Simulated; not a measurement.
# States layer by layer in 1T-BiTeI under Bi₂Te₃ quintuple layer

The density of states of 1T-BiTeI under Bi₂Te₃ quintuple layer, projected onto the atoms of each layer (PBE-D3(BJ), 30 × 30 k-points in the plane). Symbols along the top name the layers, the dashed line is the valence edge. The brightest or darkest 1 % of values share one colour.

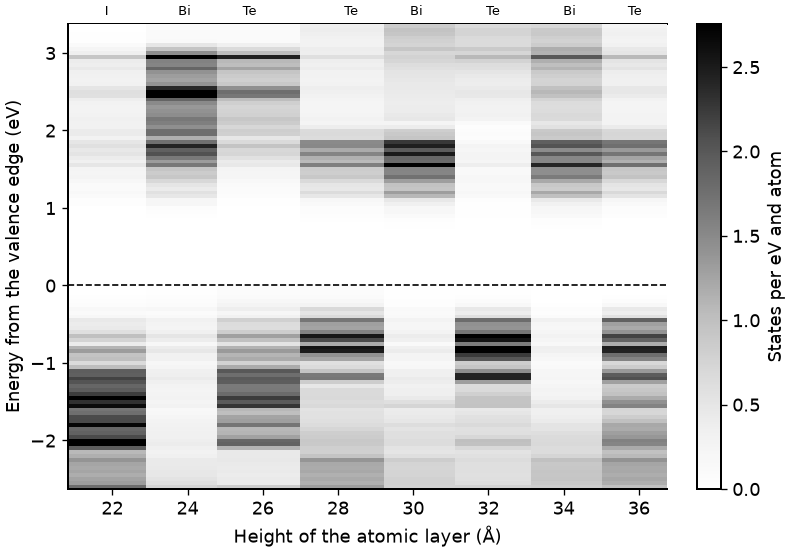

The lower sheet, 1T-BiTeI, has hardly any states from −0.3 to 1.2 eV, the upper one, Bi₂Te₃ quintuple layer, from −0.3 to 1.0 eV. One pair of edges nearly coincides, so the kind of alignment isn't certain. Spin–orbit coupling is left out. Both sheets share one cell in the plane, so at least one of them is strained.

Unless a measurement is named, the values are calculated.

Measured cost: 7.5 min on 4 threads of Arm Neoverse V2, shared host (SCF, bands and DOS, PBE-D3(BJ), Bi3Te4I, 8 atoms, k-mesh 30×30×1, cutoff 420 eV).
